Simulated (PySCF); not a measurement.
**doublet [S2F2]−: levels of theory compared**

Wanted: a comparison of 5 runs (UHF/3-21G, UB3LYP/6-31G*, U-wB97X/def2-SVPD, UB3LYP/def2-SVPD, UBHLYP/def2-SVPD) of doublet [S2F2]−. Input form: a Python script.

The results are computed with PySCF 2.14.0.

1 further run of the same task is left out (set aside as unsound or not needed).

### 1 Starting point

The species is [S2F2]− (4 atoms), meant as a doublet with charge -1. As SMILES of the parent species, `FS(F)=S`. Geometry: relaxed at PBE0-D4/def2-TZVP. That shape belongs to the parent species and isn't relaxed for this state.

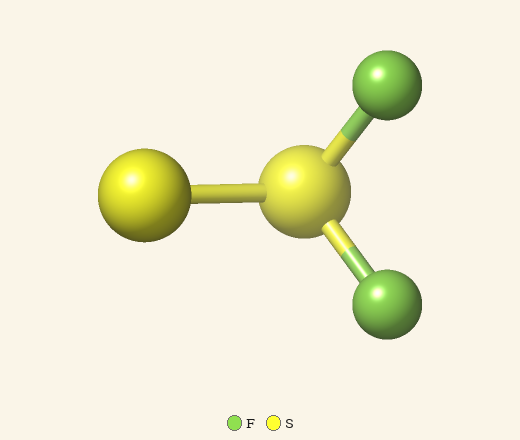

Viewed from a chosen angle; fluorine green, sulfur yellow.

### 2 A single-point energy at UHF/3-21G (run 1)

job.py reads:

```python
from pyscf import gto, scf

mol = gto.M(
    atom='''
F      1.388816     0.636441     2.265876
S     -0.908750    -0.170208     0.454914
F      0.592354    -2.612433    -0.540821
S     -1.072438     2.146181    -2.179969
''',
    verbose=4,
    basis='3-21g',
    charge=-1,
    spin=1,
    max_memory=1860,
    unit='bohr',
)

myscf = scf.UHF(mol)
myscf.conv_tol = 1e-10
myscf.kernel()
if not myscf.converged:
    myscf = myscf.newton().run(myscf.mo_coeff, myscf.mo_occ)

e_tot = myscf.e_tot
print('E = %.10f Eh' % e_tot)
```

The run is started by

```sh
OMP_NUM_THREADS=1 python job.py
```

The program printed:

```text
PySCF version 2.14.0

[... 92 lines left out ...]
converged SCF energy = -988.73175516976  <S^2> = 0.76611229  2S+1 = 2.0160479
E = -988.7317551698 Eh
```

Run time: 0.64 s. Hardware: 1 thread of Arm Neoverse V2, shared host; peak memory 0.1 GiB.

### 3 The energy at UB3LYP/6-31G(d) (spherical functions) (run 2)

job.py reads:

```python
from pyscf import gto, dft

mol = gto.Mole()
mol.atom = [
    ('F', (0.734930, 0.336790, 1.199050)),
    ('S', (-0.480890, -0.090070, 0.240730)),
    ('F', (0.313460, -1.382440, -0.286190)),
    ('S', (-0.567510, 1.135710, -1.153590)),
]
mol.verbose = 3
mol.max_memory = 1860
mol.basis = '6-31g*'
mol.spin = 1
mol.charge = -1
mol.build()

mf = dft.UKS(mol)
mf.xc = 'b3lyp'
mf.conv_tol = 1e-10
mf.grids.level = 5
mf.kernel()
if not mf.converged:
    mf = mf.newton().run(mf.mo_coeff, mf.mo_occ)

energy = mf.e_tot
print('E = %.10f Eh' % energy)
```

The run is started by

```sh
OMP_NUM_THREADS=1 python job.py
```

The program printed:

```text
WARN: HOMO -0.0934918957730382 >= LUMO -0.0934918957730391

converged SCF energy = -995.974852564643  <S^2> = 0.75258846  2S+1 = 2.0025868
E = -995.9748525646 Eh
```

Run time: 18 s. Hardware: 1 thread of Arm Neoverse V2, shared host; peak memory 0.35 GiB.

Run 3 isn't shown in full; the table further down has it.

### 4 The energy at UB3LYP/def2-SVPD (run 4)

job.py reads:

```python
from pyscf import gto, dft

mol = gto.Mole()
mol.atom = '''
F        0.734930       0.336790       1.199050
S       -0.480890      -0.090070       0.240730
F        0.313460      -1.382440      -0.286190
S       -0.567510       1.135710      -1.153590
'''
mol.spin = 1
mol.max_memory = 1860
mol.charge = -1
mol.verbose = 3
mol.basis = 'def2-svpd'
mol.build()

mf = dft.UKS(mol, xc='b3lyp')
mf.grids.level = 5
mf.conv_tol = 1e-10
mf.kernel()
if not mf.converged:
    mf = mf.newton().run(mf.mo_coeff, mf.mo_occ)

e_final = mf.e_tot
print('E(%s) = %.9f' % ('B3LYP', e_final))
```

The run is started by

```sh
OMP_NUM_THREADS=1 python job.py
```

The program printed:

```text
WARN: HOMO -0.0977209972350752 >= LUMO -0.0977209972350734

converged SCF energy = -995.675830006542  <S^2> = 0.75345576  2S+1 = 2.0034528
E(B3LYP) = -995.675830007
```

It took 32 s on 1 thread of Arm Neoverse V2, shared host; peak memory 0.52 GiB.

### 5 The energy at UBHLYP/def2-SVPD (run 5)

input.py reads:

```python
from pyscf import gto, dft

system = gto.M(
    atom=[
    ('F', (0.734930, 0.336790, 1.199050)),
    ('S', (-0.480890, -0.090070, 0.240730)),
    ('F', (0.313460, -1.382440, -0.286190)),
    ('S', (-0.567510, 1.135710, -1.153590)),
],
    verbose=3,
    max_memory=1860,
    spin=1,
    basis='def2-svpd',
    charge=-1,
)

mf = dft.UKS(system, xc='bhandhlyp')
mf.grids.level = 5
mf.conv_tol = 1e-10
mf.kernel()
if not mf.converged:
    mf = mf.newton().run(mf.mo_coeff, mf.mo_occ)

etot = mf.e_tot
print('E = %.10f Eh' % etot)
```

The run is started by

```sh
OMP_NUM_THREADS=1 python input.py
```

The program printed:

```text
WARN: HOMO -0.0799250058853036 >= LUMO -0.0799250058853009

converged SCF energy = -995.551634194178  <S^2> = 0.75737915  2S+1 = 2.0073656
E = -995.5516341942 Eh
```

Run time: 33 s. Hardware: 1 thread of Arm Neoverse V2, shared host; peak memory 0.52 GiB.

### 6 The series

```csv
run,level,integration grid,energy (Eh),HOMO energy (eV),LUMO energy (eV),⟨S²⟩,wall time
1,UHF/3-21G,–,-988.731755,-0.12,10.44,0.766,0.64 s
2,UB3LYP/6-31G* (spherical functions),5,-995.974853,3.10,5.88,0.753,18 s
3,U-wB97X/def2-SVPD,5,-995.589835,-0.24,5.62,0.755,41 s
4,UB3LYP/def2-SVPD,5,-995.675830,2.00,4.04,0.753,32 s
5,UBHLYP/def2-SVPD,5,-995.551634,0.86,4.58,0.757,33 s
```

### 7 Results

```
                                 quantity          value
                      run 5: total energy  -995.55163 Eh
run 5: HOMO energy (highest over α and β)        0.86 eV
 run 5: LUMO energy (lowest over α and β)        4.58 eV
                              run 5: ⟨S²⟩          0.757
```

Totals of different functionals can't be ranked against each other. In runs 2, 4, 5 the HOMO lies above zero, so the outermost electron may be held by the basis alone. All runs together took 2.1 min, the longest 41 s.
